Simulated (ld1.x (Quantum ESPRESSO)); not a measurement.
# Dy: generating and testing a PAW potential

Do these settings give a usable potential? It is generated, then checked for transferability, scattering, ghosts and hardness.

The numbers are computed with ld1.x (Quantum ESPRESSO) 7.5 (LDA (PZ), scalar-relativistic, spin-unpolarised reference atom).

## Step 1: The design

Typed settings, in words:

| Quantity | Value |
| --- | --- |
| element | dysprosium (Dy, Z = 66) |
| type | PAW |
| frozen core | [Kr] 4d10 |
| valence charge | 20 |
| reference configuration | 4f10 5s2 5p6 5d0 6s1 6p0 (charge +1) |
| partial waves | 5s (bound): rcut 2.35, rcutus 2.65 bohr; 6s (bound): rcut 2.35, rcutus 2.65 bohr; 5p (bound): rcut 2.00, rcutus 2.50 bohr; 6p (bound, empty): rcut 2.00, rcutus 2.50 bohr; 5d (bound, empty): rcut 1.65, rcutus 2.30 bohr; 5d channel at 0.5 Ry: rcut 1.65, rcutus 2.30 bohr; 4f (bound): rcut 0.95, rcutus 1.25 bohr; 4f channel at 1.3 Ry: rcut 0.95, rcutus 1.25 bohr |
| local potential | all-electron potential smoothed inside 2.55 bohr (lloc = -1) |
| core correction | Bessel-smoothed model core, default radius (core density twice the valence density) |
| augmentation charge | PSQ, inside the norm-conserving radii |

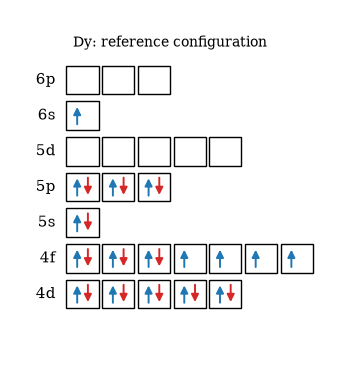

The outer shells as boxes. The arrows follow Hund's rule for the drawing; the calculation itself is spin-unpolarised.

## Step 2: The generation run

File Dy.in:

```
 &input
   title='Dy', zed=66., rel=1, dft='PZ', iswitch=3,
   config='[Xe] 4f10 5d0 6s1 6p0',
   nld=4, rlderiv=2.90, eminld=-6.0, emaxld=5.0, deld=0.02
 /
 &inputp
   pseudotype=3, lpaw=.true., tm=.true., lloc=-1, rcloc=2.55,
   nlcc=.true., new_core_ps=.true.,
   which_augfun='PSQ', rmatch_augfun_nc=.true.,
   file_pseudopw='Dy.UPF', file_wfcaegen='ae.wfc', file_wfcncgen='nc.wfc', file_beta='beta', file_chi='chi', file_wfcusgen='us.wfc'
 /
8
5S  1  0   2.00   0.00  2.35  2.65  0.0
6S  2  0   1.00   0.00  2.35  2.65  0.0
5P  2  1   6.00   0.00  2.00  2.50  0.0
6P  3  1   0.00   0.00  2.00  2.50  0.0
5D  3  2   0.00   0.00  1.65  2.30  0.0
5D  3  2   0.00   0.50  1.65  2.30  0.0
4F  4  3  10.00   0.00  0.95  1.25  0.0
4F  4  3   0.00   1.30  0.95  1.25  0.0
 &test
   configts(1)='4f10 5s2 5p6 5d0 6s1 6p0'
 /
```

Run with:

```
$ ld1.x < Dy.in > Dy.out
```

What the program wrote to Dy.out (without the banner and most projector matrices):

```text
     Program LD1 v.7.5
     --------------------------- All-electron run ----------------------------

     Dy
     scalar relativistic calculation

     atomic number is 66.00
     dft =PZ   lsd =0 sic =0 latt =0  beta=0.20 tr2=1.0E-14
     Exchange-correlation= PZ
                           (   1   1   0   0   0   0   0)
     mesh =1265 r(mesh) = 100.51885 a.u. xmin = -7.00 dx = 0.01250
     1 Ry =  13.60569312 eV, c = 137.03599908

     n l     nl                  e(Ry)          e(Ha)          e(eV)
     1 0     1S 1( 2.00)     -3940.9932     -1970.4966    -53619.9441
     2 0     2S 1( 2.00)      -656.7472      -328.3736     -8935.5007
     2 1     2P 1( 6.00)      -583.0106      -291.5053     -7932.2629
     3 0     3S 1( 2.00)      -146.5146       -73.2573     -1993.4328
     3 1     3P 1( 6.00)      -123.8807       -61.9403     -1685.4822
     4 0     4S 1( 2.00)       -29.3199       -14.6600      -398.9179
     4 1     4P 1( 6.00)       -21.8651       -10.9325      -297.4897
     3 2     3D 1(10.00)       -94.7202       -47.3601     -1288.7335
     5 0     5S 1( 2.00)        -4.0896        -2.0448       -55.6425
     5 1     5P 1( 6.00)        -2.3542        -1.1771       -32.0310
     4 2     4D 1(10.00)       -11.7136        -5.8568      -159.3721
     4 3     4F 1(10.00)        -0.7227        -0.3614        -9.8332
     5 2     5D 1( 0.00)        -0.5242        -0.2621        -7.1318
     6 0     6S 1( 1.00)        -0.6702        -0.3351        -9.1186
     6 1     6P 1( 0.00)        -0.4093        -0.2047        -5.5692

     final scf error:  6.6E-15 reached in  37 iterations

     Etot =  -24298.240436 Ry,  -12149.120218 Ha, -330594.402805 eV

     Ekin =   26210.735199 Ry,   13105.367599 Ha,  356615.219645 eV
     Encl =  -59449.871570 Ry,  -29724.935785 Ha, -808856.708781 eV
     Eh   =    9450.765487 Ry,    4725.382744 Ha,  128584.214997 eV
     Exc  =    -509.869553 Ry,    -254.934776 Ha,   -6937.128666 eV

     normalization and overlap integrals

     s(1S/1S) =  1.000000  <r> =   0.0211  <r2> =    0.0006  r(max) =   0.0134
     s(2S/2S) =  1.000000  <r> =   0.0898  <r2> =    0.0095  r(max) =   0.0760
     s(2P/2P) =  1.000000  <r> =   0.0795  <r2> =    0.0077  r(max) =   0.0614
     s(3S/3S) =  1.000000  <r> =   0.2348  <r2> =    0.0630  r(max) =   0.2145
     s(3P/3P) =  1.000000  <r> =   0.2336  <r2> =    0.0632  r(max) =   0.2118
     s(4S/4S) =  1.000000  <r> =   0.5302  <r2> =    0.3175  r(max) =   0.4955
     s(4P/4P) =  1.000000  <r> =   0.5620  <r2> =    0.3595  r(max) =   0.5145
     s(3D/3D) =  1.000000  <r> =   0.2122  <r2> =    0.0529  r(max) =   0.1734
     s(5S/5S) =  1.000000  <r> =   1.3001  <r2> =    1.9053  r(max) =   1.1593
     s(5P/5P) =  1.000000  <r> =   1.5441  <r2> =    2.7187  r(max) =   1.3302
     s(4D/4D) =  1.000000  <r> =   0.6101  <r2> =    0.4324  r(max) =   0.5341
     s(4F/4F) =  1.000000  <r> =   0.8744  <r2> =    1.0566  r(max) =   0.5408
     s(5D/5D) =  1.000000  <r> =   2.7761  <r2> =    9.2956  r(max) =   2.0347
     s(6S/6S) =  1.000000  <r> =   3.6686  <r2> =   15.1374  r(max) =   3.1910
     s(6P/6P) =  1.000000  <r> =   4.7263  <r2> =   25.1387  r(max) =   4.1489

     ------------------------ End of All-electron run ------------------------

     --------------------- Generating PAW atomic setup --------------------

      Generating local potential from pseudized AE potential:
      Matching radius rcloc =   2.5500

      Local pseudo, rcloc= 2.548 Estimated cut-off energy=     3.65 Ry

      Computing core charge for nlcc:

       r > 0.75 : true rho core
      Core charge pseudized with two Bessel functions
      Integrated core pseudo-charge :  26.99
      Wfc-us  5S rcutus= 2.679  Estimated cut-off energy=     8.14 Ry
      Wfc-us  6S rcutus= 2.679  Estimated cut-off energy=    16.66 Ry
      Wfc-us  5P rcutus= 2.485  Estimated cut-off energy=    13.83 Ry
      Wfc-us  6P rcutus= 2.485  Estimated cut-off energy=    25.79 Ry
      Wfc-us  5D rcutus= 2.306  Estimated cut-off energy=    21.08 Ry
      Wfc-us  5D rcutus= 2.306  Estimated cut-off energy=    24.58 Ry
      Wfc-us  4F rcutus= 1.265  Estimated cut-off energy=    98.95 Ry
      Wfc-us  4F rcutus= 1.265  Estimated cut-off energy=   154.96 Ry

     Required augmentation: PSQ   radius:    2.650000

     Q pseudized with Bessel functions
     Expected ecutrho=    1037.4246 due to l1=  1   l2=  3

     Estimated PAW energy = -760.925397 Ryd

     The PAW screened D coefficients
    -1.32874     1.72187     0.00000     0.00000     0.00000     0.00000
     0.00000     0.00000
     1.72187     1.49440     0.00000     0.00000     0.00000     0.00000
     0.00000     0.00000
     0.00000     0.00000    -1.02016     0.09653     0.00000     0.00000
     0.00000     0.00000
     0.00000     0.00000     0.09653    -0.12444     0.00000     0.00000
     0.00000     0.00000
     0.00000     0.00000     0.00000     0.00000    -0.19108    -0.17455
     0.00000     0.00000
     0.00000     0.00000     0.00000     0.00000    -0.17455    -0.15226
     0.00000     0.00000
     0.00000     0.00000     0.00000     0.00000     0.00000     0.00000
    -5.65564    -3.41396
     0.00000     0.00000     0.00000     0.00000     0.00000     0.00000
    -3.41396    -3.33213

     The PAW descreened D coefficients (US)
     1.03424     0.13103     0.00000     0.00000     0.00000     0.00000
     0.00000     0.00000
     0.13103    -2.22839     0.00000     0.00000     0.00000     0.00000
     0.00000     0.00000
     0.00000     0.00000    -0.43267    -0.56769     0.00000     0.00000
     0.00000     0.00000
     0.00000     0.00000    -0.56769    -4.04672     0.00000     0.00000
     0.00000     0.00000
     0.00000     0.00000     0.00000     0.00000    -0.02418    -0.16949
     0.00000     0.00000
     0.00000     0.00000     0.00000     0.00000    -0.16949    -0.26673
     0.00000     0.00000
     0.00000     0.00000     0.00000     0.00000     0.00000     0.00000
    -2.34186    -1.06964
     0.00000     0.00000     0.00000     0.00000     0.00000     0.00000
    -1.06964    -2.25290

     ------------------- End of pseudopotential generation -------------------

     [... the all-electron block is printed once more ...]


     Computing logarithmic derivative in   2.90553
     Computing logarithmic derivative in   2.90553
     Computing the partial wave expansion
     R is outside the sphere for l=    0 j= 0.00
     R is outside the sphere for l=    0 j= 0.00
     R is outside the sphere for l=    1 j= 0.00
     R is outside the sphere for l=    1 j= 0.00
     R is outside the sphere for l=    2 j= 0.00
     R is outside the sphere for l=    2 j= 0.00
     R is outside the sphere for l=    3 j= 0.00
     R is outside the sphere for l=    3 j= 0.00

     ---------------------- Testing the pseudopotential ----------------------

     Dy
     scalar relativistic calculation

     atomic number is 66.00   valence charge is 20.00
     dft = SLA  PZ   NOGX NOGC   lsd =0 sic =0 latt =0  beta=0.20 tr2=1.0E-14
     mesh =1265 r(mesh) = 100.51885 xmin = -7.00 dx = 0.01250

     n l     nl             e AE (Ry)        e PS (Ry)    De AE-PS (Ry)
     4 3     4F   1(10.00)       -0.72273       -0.72274        0.00001
     1 0     5S   1( 2.00)       -4.08965       -4.08966        0.00001
     2 1     5P   1( 6.00)       -2.35424       -2.35424        0.00001
     3 2     5D   1( 0.00)       -0.52417       -0.52418        0.00001
     2 0     6S   1( 1.00)       -0.67020       -0.67021        0.00001
     3 1     6P   1( 0.00)       -0.40933       -0.40933        0.00000

     eps = 1.9E-15  iter =  6

     Etot =  -24298.240436 Ry,  -12149.120218 Ha, -330594.402805 eV
     Etotps =  -760.925401 Ry,    -380.462700 Ha,  -10352.917492 eV

     Ekin =     563.778712 Ry,     281.889356 Ha,    7670.600150 eV
     Encl =   -1089.345742 Ry,    -544.672871 Ha,  -14821.303865 eV
     Ehrt =     274.511169 Ry,     137.255585 Ha,    3734.914728 eV
     Ecxc =    -509.869541 Ry,    -254.934770 Ha,   -6937.128505 eV
     (Ecc =    -104.113055 Ry,     -52.056528 Ha,   -1416.530283 eV)

     ---------------------- End of pseudopotential test ----------------------
```

Wall time 3.2 s (1 thread, shared host). (Generation and the later configuration tests together.)

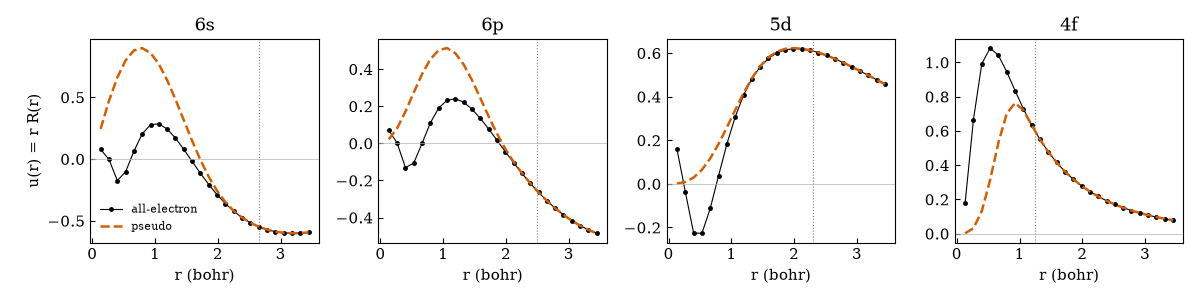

All-electron and pseudo partial waves (6s, 6p, 5d, 4f), with the matching radii dotted. The curves join 26 sampled radii, too few to resolve the innermost nodes.

## Step 3: Testing the new file in other configurations

File Dy.test.in:

```
 &input
   title='Dy', zed=66., rel=1, dft='PZ', iswitch=2,
   config='[Xe] 4f10 5d0 6s1 6p0'
 /
 &test
   file_pseudo='Dy.UPF', nconf=10,
   configts(1)='4f10 5s2 5p6 5d0 6s1 6p0',
   configts(2)='4f10 5s2 5p6 5d0 6s2 6p0',
   configts(3)='4f10 5s2 5p6 5d0 6s0 6p0',
   configts(4)='4f9 5s2 5p6 5d0 6s0 6p0',
   configts(5)='4f10 5s2 5p6 5d0 6s0 6p1',
   configts(6)='4f9 5s2 5p6 5d0 6s2 6p0',
   configts(7)='4f10 5s2 5p6 5d0 6s0 6p2',
   configts(8)='4f10 5s1 5p6 5d0 6s2 6p0',
   configts(9)='4f10 5s2 5p6 5d0 6s1 6p0', lsdts(9)=1,
   configts(10)='4f10 5s2 5p6 5d0 6s2 6p0', lsdts(10)=1
 /
```

Run with:

```
$ ld1.x < Dy.test.in > Dy.test.out
```

Dy.test.out, the pseudopotential blocks:

```text
     ---------------------- Testing the pseudopotential ----------------------

     Dy
     scalar relativistic calculation

     atomic number is 66.00   valence charge is 20.00
     dft =SLA  PZ   NOGX NOGC   lsd =0 sic =0 latt =0  beta=0.20 tr2=1.0E-14
     mesh =1265 r(mesh) = 100.51885 xmin = -7.00 dx = 0.01250

     n l     nl             e AE (Ry)        e PS (Ry)    De AE-PS (Ry)
     4 3     4F   1(10.00)       -0.72273       -0.72274        0.00001
     1 0     5S   1( 2.00)       -4.08965       -4.08966        0.00001
     2 1     5P   1( 6.00)       -2.35424       -2.35424        0.00001
     3 2     5D   1( 0.00)       -0.52417       -0.52418        0.00001
     2 0     6S   1( 1.00)       -0.67020       -0.67021        0.00001
     3 1     6P   1( 0.00)       -0.40933       -0.40933        0.00000

     eps = 7.4E-16  iter =  8

     Etot =  -24298.240436 Ry,  -12149.120218 Ha, -330594.402804 eV
     Etotps =  -760.925400 Ry,    -380.462700 Ha,  -10352.917486 eV

     Ekin =     563.778713 Ry,     281.889356 Ha,    7670.600158 eV
     Encl =   -1089.345742 Ry,    -544.672871 Ha,  -14821.303866 eV
     Ehrt =     274.511169 Ry,     137.255585 Ha,    3734.914727 eV
     Ecxc =    -509.869541 Ry,    -254.934770 Ha,   -6937.128505 eV
     (Ecc =    -104.113055 Ry,     -52.056528 Ha,   -1416.530283 eV)

     ---------------------- End of pseudopotential test ----------------------

     ---------------------- Testing the pseudopotential ----------------------

     Dy
     [...]
     n l     nl             e AE (Ry)        e PS (Ry)    De AE-PS (Ry)
     4 3     4F   1(10.00)       -0.24390       -0.24458        0.00068
     1 0     5S   1( 2.00)       -3.60580       -3.60588        0.00008
     2 1     5P   1( 6.00)       -1.87209       -1.87228        0.00019
     3 2     5D   1( 0.00)       -0.09828       -0.09830        0.00002
     2 0     6S   1( 2.00)       -0.28669       -0.28671        0.00002
     3 1     6P   1( 0.00)       -0.08889       -0.08909        0.00020

     eps = 5.4E-15  iter = 16

     Etot =  -24298.714658 Ry,  -12149.357329 Ha, -330600.854915 eV
     Etotps =  -761.399819 Ry,    -380.699909 Ha,  -10359.372278 eV
     dEtot_ae =      -0.474221 Ry
     dEtot_ps =      -0.474418 Ry,   Delta E=       0.000197 Ry

     [...]
     ---------------------- End of pseudopotential test ----------------------

     ---------------------- Testing the pseudopotential ----------------------

     Dy
     [...]
     n l     nl             e AE (Ry)        e PS (Ry)    De AE-PS (Ry)
     4 3     4F   1(10.00)       -1.27762       -1.27651       -0.00111
     1 0     5S   1( 2.00)       -4.65154       -4.65154        0.00000
     2 1     5P   1( 6.00)       -2.91170       -2.91159       -0.00011
     3 2     5D   1( 0.00)       -1.00963       -1.00963       -0.00000
     2 0     6S   1( 0.00)       -1.06745       -1.06734       -0.00010
     3 1     6P   1( 0.00)       -0.73434       -0.73405       -0.00029

     eps = 4.5E-15  iter = 13

     Etot =  -24297.367545 Ry,  -12148.683772 Ha, -330582.526507 eV
     Etotps =  -760.052212 Ry,    -380.026106 Ha,  -10341.037152 eV
     dEtot_ae =       0.872892 Ry
     dEtot_ps =       0.873189 Ry,   Delta E=      -0.000297 Ry

     [...]
     ---------------------- End of pseudopotential test ----------------------
```

7 tests gave no usable energy difference (4f9 5s2 5p6 5d0 6s0 6p0; 4f10 5s2 5p6 5d0 6s0 6p1; 4f9 5s2 5p6 5d0 6s2 6p0; 4f10 5s2 5p6 5d0 6s0 6p2; others); the test run stopped with "negative rho".

Excitation and ionisation energies from 4f10 5s2 5p6 5d0 6s1 6p0, with the error of the potential. The frozen-core shift comes from a second all-electron run, not shown, with the core orbitals held at their reference shape; it is that run's ΔE less the relaxed one.

| valence configuration | charge | ΔE all-electron (eV) | error AE − PS (meV) | frozen-core shift (meV) |
| --- | --- | --- | --- | --- |
| 4f10 5s2 5p6 5d0 6s2 6p0 | 0 | -6.452 | +2.7 | -3.1 |
| 4f10 5s2 5p6 5d0 6s0 6p0 | +2 | 11.876 | -4.0 | +5.1 |

## Step 4: Does it scatter like the atom?

Taken from the files of the generation run. The phase is arctan(r·u′/u) with u = r·R, unwrapped, with energies in Ry. A pole is an energy at which the radial function vanishes at the test radius. The pseudo phase is shifted by a multiple of π to meet the all-electron one at the reference energy. Levels narrower than the energy grid can be missing from the poles. Left out: s, where the overlap operator is not positive , so their phases aren't trusted. The last column is the largest difference on the grid between −1 and +1 Ry.

| channel | radius (bohr) | reference (Ry) | poles AE | poles PS | window around the reference with phases within 0.05 rad (Ry) | largest difference near zero (rad) |
| --- | --- | --- | --- | --- | --- | --- |
| p | 2.91 | -0.41 | -2.20, 3.39 | -2.20, 2.34 | below 0.4 | 0.093 |
| d | 2.91 | -0.52 | 0.27 | 0.27 | the whole range | 0.000 |
| f | 2.91 | -0.72 | -0.69, 3.13 | -0.69, 3.15 | the whole range | 0.000 |

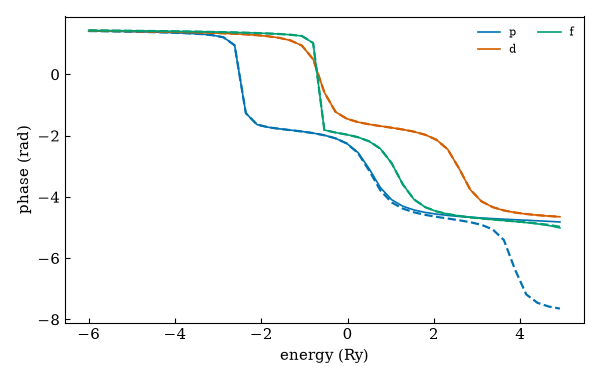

All-electron (solid) and pseudo (dashed) phases against energy.

## Step 5: Cutoff and ghost test in a Bessel basis

A separate test, outside the generator: the pseudo-atom's Hamiltonian at the reference potential is diagonalised in spherical Bessel functions j_l(qr) that vanish at 20 bohr, with q² up to the cutoff.

No cutoffs are read. The overlap operator is not positive in s (lowest eigenvalue -0.141), so the test is not defined there. The ghost test is not conclusive.

## Step 6: Results

```
                                                quantity                                                      value
                                                 cutoffs                                             not determined
                                            bound ghosts                                             not determined
                            largest test error (AE − PS)  -4.0 meV, for 4f10 5s2 5p6 5d0 6s0 6p0 (7 tests unsolved)
largest phase difference near zero energy, channels read                                                  0.093 rad
         lowest eigenvalue of the overlap (Bessel basis)                                                 -0.141 (s)
               density cutoff estimated by the generator                                                    1037 Ry
```

What this shows: The overlap operator is not positive definite in s, so a plane-wave run would break down once the basis is large enough. The worst unpolarised test, 4f10 5s2 5p6 5d0 6s0 6p0, is off by 4.0 meV on 11.9 eV; by total energies transferability rates as very good where solved. Freezing the core accounts for most of it. The test run broke off, so later configurations gave nothing; the verdict rests on few tests. No cutoffs are read. Ghosts could not be judged. Of the channels read, p scatters worst near zero energy, by up to 0.09 rad. These are tests on the free atom; a crystal test is still owed.
